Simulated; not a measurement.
Atomic calculation for Xe

System: the neutral xenon atom in the configuration [Kr] 4d10 5s2 5p6.
Method: non-relativistic Kohn-Sham, LDA (Slater exchange, Perdew-Wang correlation), spin-polarised, spherical densities, point nucleus (the in-house radial solver).

Input file:
```
Z 54
configuration [Xe]
relativity non-relativistic
functional lda,pw
spin polarised
nucleus point
```

Energies in input and log are in hartree, lengths in bohr.

Hardware: 1 CPU thread, shared host.

The program's output:
```
1s      1   1.0000       -1208.68912148
2s      1   1.0000        -183.32747775
2p      1   3.0000        -172.59958296
3s      1   1.0000         -37.41532886
3p      1   3.0000         -32.86692153
3d      1   5.0000         -24.37811861
4s      1   1.0000          -6.67815090
4p      1   3.0000          -5.06361442
4d      1   5.0000          -2.28648303
5s      1   1.0000          -0.67199333
5p      1   3.0000          -0.30977919
1s      2   1.0000       -1208.68912148
2s      2   1.0000        -183.32747775
2p      2   3.0000        -172.59958296
3s      2   1.0000         -37.41532886
3p      2   3.0000         -32.86692153
3d      2   5.0000         -24.37811861
4s      2   1.0000          -6.67815090
4p      2   3.0000          -5.06361442
4d      2   5.0000          -2.28648303
5s      2   1.0000          -0.67199333
5p      2   3.0000          -0.30977919
Etot -7228.834163689064
Ekin 7225.095245316289
Encl -17159.14008409946
Eh 2880.9021238000614
Exc -175.69144870595346
err 9.535250568126476e-09
it 13
```

Orbitals:

```tsv
orbital	occupation	energy (eV)	⟨r⟩ (bohr)	outer maximum (bohr)
1s up	1	−32890.1	0.02817	0.0187
1s down	1	−32890.1	0.02817	0.0187
2s up	1	−4988.6	0.1211	0.103
2s down	1	−4988.6	0.1211	0.103
2p up	3	−4696.7	0.1031	0.0804
2p down	3	−4696.7	0.1031	0.0804
3s up	1	−1018.1	0.3209	0.293
3s down	1	−1018.1	0.3209	0.293
3p up	3	−894.354	0.3110	0.279
3p down	3	−894.354	0.3110	0.279
3d up	5	−663.362	0.2814	0.227
3d down	5	−663.362	0.2814	0.227
4s up	1	−181.722	0.7472	0.688
4s down	1	−181.722	0.7472	0.688
4p up	3	−137.788	0.7781	0.705
4p down	3	−137.788	0.7781	0.705
4d up	5	−62.218	0.8718	0.745
4d down	5	−62.218	0.8718	0.745
5s up	1	−18.286	1.936	1.69
5s down	1	−18.286	1.936	1.69
5p up	3	−8.430	2.327	1.92
5p down	3	−8.430	2.327	1.92
```

Slater integrals of the outer shells (hartree):

```
 integral   value
F0(5p,5p)  0.3885
F2(5p,5p)  0.2052
F0(5p,5s)  0.4213
G1(5p,5s)  0.2792
F0(5p,4d)  0.4952
F2(5p,4d)  0.1272
G1(5p,4d)  0.0361
G3(5p,4d)  0.0342
```

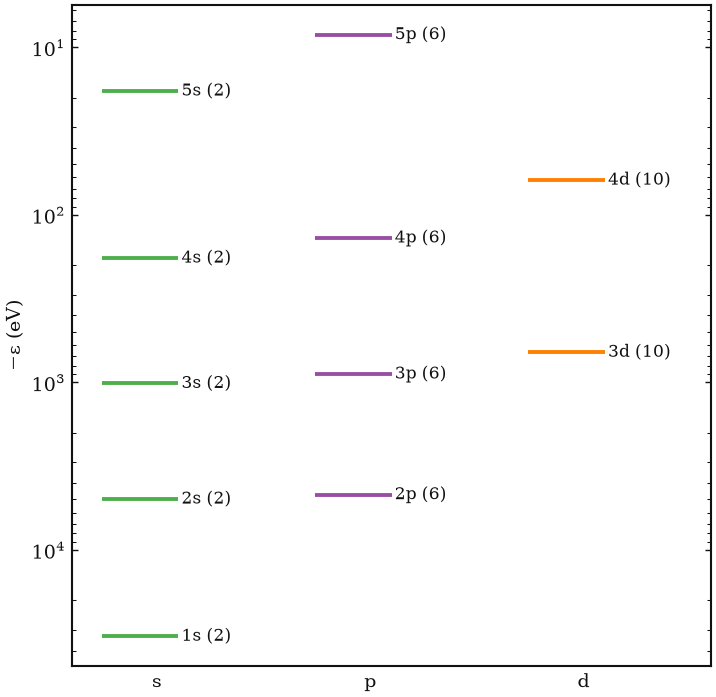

*All occupied levels, on a logarithmic scale of binding energy, are drawn by angular momentum (occupations in brackets).*

The highest occupied level is 5p at −8.43 eV. The highest 5 occupied levels, from the top down, are 5p (−8.43 eV), 5s (−18.3 eV), 4d (−62.2 eV), 4p (−137.8 eV), 4s (−181.7 eV).

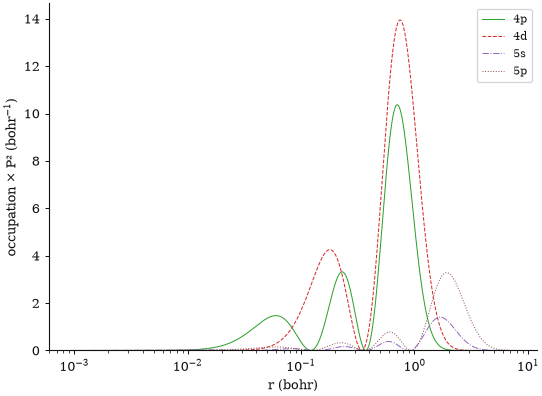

*The radial probability densities P² of 4d, 5p, 4p and 5s, each times its occupation.*

4p: outer maximum at 0.705 bohr, ⟨r⟩ = 0.778 bohr, 2 nodes, eigenvalue −137.8 eV; 4d: outer maximum at 0.745 bohr, ⟨r⟩ = 0.872 bohr, 1 node, eigenvalue −62.2 eV; 5s: outer maximum at 1.69 bohr, ⟨r⟩ = 1.94 bohr, 4 nodes, eigenvalue −18.3 eV; 5p: outer maximum at 1.92 bohr, ⟨r⟩ = 2.33 bohr, 3 nodes, eigenvalue −8.43 eV.

Key numbers:

- outcome: converged
- total energy: −7228.8342 hartree
- kinetic energy: 7225.0952 hartree
- electron–nucleus energy: −17159.1401 hartree
- Hartree energy: 2880.9021 hartree
- exchange–correlation energy: −175.691449 hartree
- radius at density 0.001 e/bohr³: 4.44 bohr
- SCF iterations: 13

Remarks:

Relativity is left out, which matters for an atom this heavy.

Time and hardware: the run behind this took 0.31 s of wall time on one thread (processor not recorded).
